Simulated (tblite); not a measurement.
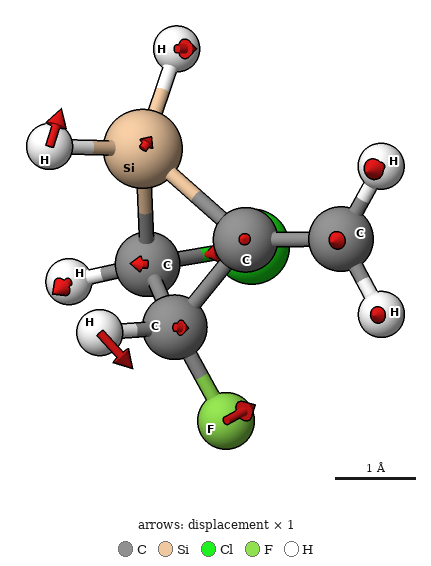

A relaxation of C₄H₆ClFSi. The starting structure is drawn; red arrows show the displacements, at their true length. The two geometries are superimposed by the best rigid fit.

A ball-and-stick model, seen at a tilt.

The calculation used GFN2-xTB geometry optimisation, gas phase in tblite. 

### What happened in the run?

The energy falls by 0.871 eV in 63 geometry steps. The largest move after the best rigid fit is that of the Cl atom, 0.71 Å. Largest moves by element: Cl 0.71 Å, H 0.64 Å, F 0.60 Å, C 0.30 Å, Si 0.22 Å. Near-neighbour distances that change, for instance: C–Si 1.821 → 1.893 Å, C–Si 1.874 → 1.935 Å, C–H 1.136 → 1.099 Å, C–Cl 1.758 → 1.784 Å. Among the angles between lasting bonds that change: Si–C–H 111.4° → 124.2°, Cl–C–H 117.2° → 106.7°, F–C–H 115.2° → 106.1°. Among other motions, torsion angles change about C–C by about 20°.

The GFN2-xTB geometry optimisation behind this (13 atoms in its input) took 0.74 s on one thread of Arm Neoverse N1, with a peak memory of 0.18 GiB. The host was shared with other jobs, which can slow a run.
